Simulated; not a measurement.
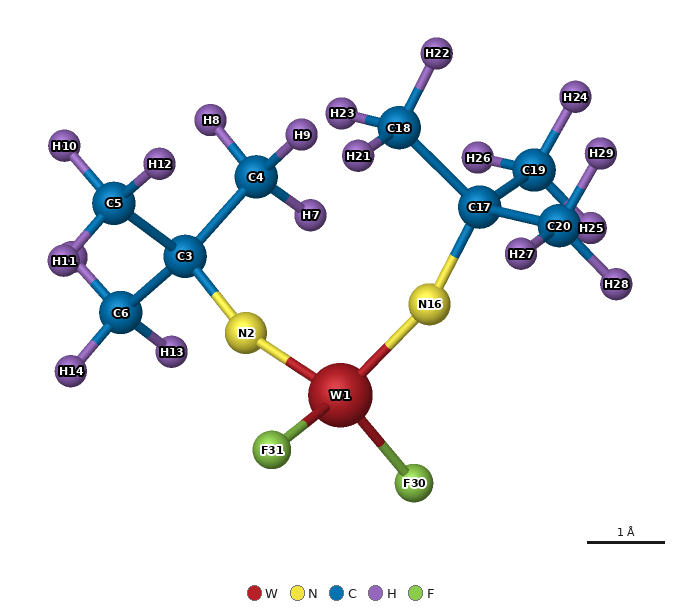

Fig. 1: The input geometry of run 1 (ball-and-stick view, seen at a tilt; atoms are numbered from 1 in the order of the input). Sticks mark near contacts.

**Two runs on C8H18F2N2W**

System: C8H18F2N2W (W(NtBu)2F2), charge +1, multiplicity 2.
Method of run 1: UKS r2SCAN-D4/def2-SVP.

The geometry comes from this level: PBE-D4/def2-SVP. Text and figures count atoms from 1; the logs count them from 0 in places.

**The input, run 1**
```yaml
crystal:
  periodic: [false, false, false]
  atoms:
    - {symbol: W, position_ang: [-1.765330, 0.090266, -1.265296]}
    - {symbol: N, position_ang: [-1.759422, 0.054699, 0.496167]}
    - {symbol: C, position_ang: [-1.347810, 0.006075, 1.881600]}
    - {symbol: C, position_ang: [-0.112305, 0.902344, 2.095868]}
    - {symbol: C, position_ang: [-1.024080, -1.455834, 2.251460]}
    - {symbol: C, position_ang: [-2.525365, 0.524629, 2.734654]}
    - {symbol: H, position_ang: [-0.324782, 1.942545, 1.778257]}
    - {symbol: H, position_ang: [0.179269, 0.914945, 3.165704]}
    - {symbol: H, position_ang: [0.749707, 0.529315, 1.508897]}
    - {symbol: H, position_ang: [-0.734180, -1.533120, 3.319022]}
    - {symbol: H, position_ang: [-1.905969, -2.104180, 2.080227]}
    - {symbol: H, position_ang: [-0.188502, -1.839877, 1.633065]}
    - {symbol: H, position_ang: [-2.772888, 1.569796, 2.462293]}
    - {symbol: H, position_ang: [-3.426203, -0.098431, 2.568616]}
    - {symbol: H, position_ang: [-2.267868, 0.493075, 3.812854]}
    - {symbol: N, position_ang: [-0.109588, 0.056027, -1.871201]}
    - {symbol: C, position_ang: [1.336601, -0.001009, -1.899456]}
    - {symbol: C, position_ang: [1.827412, -1.133838, -0.976129]}
    - {symbol: C, position_ang: [1.901775, 1.358576, -1.440758]}
    - {symbol: C, position_ang: [1.761114, -0.286797, -3.355868]}
    - {symbol: H, position_ang: [1.390325, -2.104391, -1.285011]}
    - {symbol: H, position_ang: [2.932528, -1.219309, -1.015200]}
    - {symbol: H, position_ang: [1.532114, -0.940660, 0.074155]}
    - {symbol: H, position_ang: [3.010149, 1.354792, -1.482609]}
    - {symbol: H, position_ang: [1.529986, 2.173494, -2.092809]}
    - {symbol: H, position_ang: [1.591259, 1.580573, -0.400937]}
    - {symbol: H, position_ang: [1.343425, -1.254112, -3.699673]}
    - {symbol: H, position_ang: [1.389337, 0.509591, -4.030274]}
    - {symbol: H, position_ang: [2.866524, -0.331093, -3.437734]}
    - {symbol: F, position_ang: [-2.495155, 1.769567, -1.773054]}
    - {symbol: F, position_ang: [-2.582079, -1.527647, -1.836848]}
basis:
  gaussian: {orbitals: def2-SVP, initial_orbitals: start.molden}
total_charge: 1
magnetization: {spin_polarized: true, initial_magnetization: 1}
hamiltonian: {xc: r2scan, dispersion: d4}
scf: {omitted_lower_state_checks: [starts]}
output: {orbitals: {seedname: orbitals}}
```

Command:
```bash
dft run in.yaml --threads 4 --pin off --events-out ev --progress --plain --max-ram 6963MiB
```

Hardware: 4 threads of Arm Neoverse V1, 23 GiB of memory available, shared host.

**Output (run 1)**
```
Functional definition: r2SCAN
  parameter k0 = 0.174
  parameter k1 = 0.065
  parameter a1 = 4.9479
  exchange = r2scan_x(k0 = k0, k1 = k1, a1 = a1)
  correlation = r2scan_c
these checks for a lower state are left out or cut short: starts
3255 factors; their error is unknown
mean field evaluation 1: about -18805.4061 eV, gradient 4.2e0 eV
mean field evaluation 2: about -18805.5158 eV, gradient 1.4e-1 eV
mean field evaluation 4: about -18805.3767 eV, gradient 4.5e-3 eV
mean field evaluation 8: about -18805.3767 eV, gradient 7.9e-5 eV
mean field -18805.37670250 eV, -691.0848470749 hartree, gradient 2.1e-5 eV, S^2 0.779203; 0 other end points of the search recorded, 0 dependent functions left out
reference -18805.37673416 eV, -691.0848482384 hartree; 56, 55 occupied and 234, 235 virtual orbitals, 3255 factors
Total energy: -18805.63748205 eV, -691.0944305463 hartree
Checks for a lower state left out: starts
```

Run 2 used a changed input.

**The two runs side by side**

```csv
quantity,run 1,run 2
outcome,converged,converged
total energy (hartree),−691.094431,−691.385649
HOMO (eV),−11.43,2.87
LUMO (eV),−10.68,3.63
⟨S²⟩,0.779,0.753
basis functions,290,290
wall time (shared host),38 s,39 s
```

What was changed in the input?

The change (lines with − go, lines with + come):
```diff
-total_charge: 1
+total_charge: -1
```

The total energies belong to different systems, so their difference says nothing on which is more stable or more accurate. The HOMO goes from −11.43 to 2.87 eV. The LUMO goes from −10.68 to 3.63 eV.

**Output (run 2)**
```
Functional definition: r2SCAN
  parameter k0 = 0.174
  parameter k1 = 0.065
  parameter a1 = 4.9479
  exchange = r2scan_x(k0 = k0, k1 = k1, a1 = a1)
  correlation = r2scan_c
these checks for a lower state are left out or cut short: starts
3255 factors; their error is unknown
mean field evaluation 1: about -18813.3086 eV, gradient 4.2e0 eV
mean field evaluation 2: about -18813.4077 eV, gradient 1.3e-1 eV
mean field evaluation 4: about -18813.2667 eV, gradient 1.6e-2 eV
mean field evaluation 8: about -18813.2667 eV, gradient 1.7e-5 eV
mean field -18813.26667933 eV, -691.3747983752 hartree, gradient 1.7e-5 eV, S^2 0.753174; 0 other end points of the search recorded, 0 dependent functions left out
reference -18813.26670787 eV, -691.3747994241 hartree; 57, 56 occupied and 233, 234 virtual orbitals, 3255 factors
Total energy: -18813.56195099 eV, -691.3856494087 hartree
Checks for a lower state left out: starts
```

For run 2: The highest filled orbital lies above zero: either the extra electron isn't bound at this level, or the self-interaction error of the functional lifts the level.
